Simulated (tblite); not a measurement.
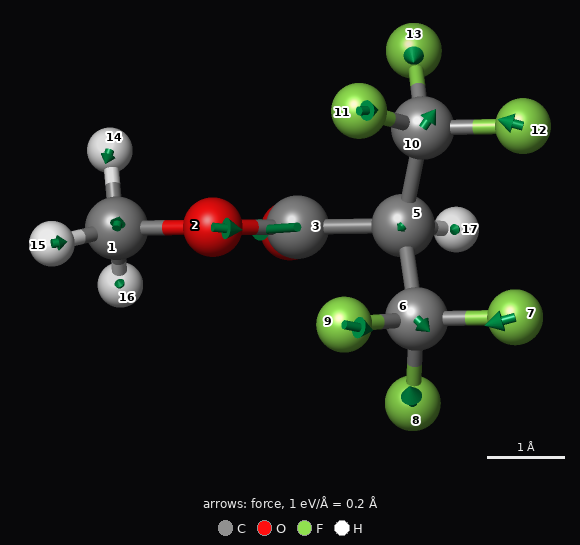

Starting geometry of C5H4F6O2 with the computed forces as green arrows. The picture is a ball-and-stick view, seen at a tilt.

Level of theory: GFN2-xTB geometry optimisation, gas phase in tblite 0.8.0. 

**What follows when this structure is relaxed?**

It isn't relaxed: the largest force vector, on a C atom, is 5.74 eV/Å. The final displacements follow the starting forces only in part (cosine between the two patterns 0.32). Over 59 geometry steps the energy falls by 1.060 eV. An H atom moves most after the best rigid fit: 0.36 Å. Largest moves by element: H 0.36 Å, F 0.24 Å, O 0.23 Å, C 0.22 Å. Among the contacts that change: C–O 1.279 → 1.194 Å, C–O 1.378 → 1.315 Å, C–F 1.394 → 1.335 Å, C–C 1.498 → 1.554 Å. Bond angles that change, for instance: O–C–C 122.0° → 110.2°, O–C–H 112.5° → 105.9°, O–C–C 116.4° → 122.7°. The run took 0.33 s on 2 threads of Intel(R) Xeon(R) 6975P-C, with other jobs on the host.
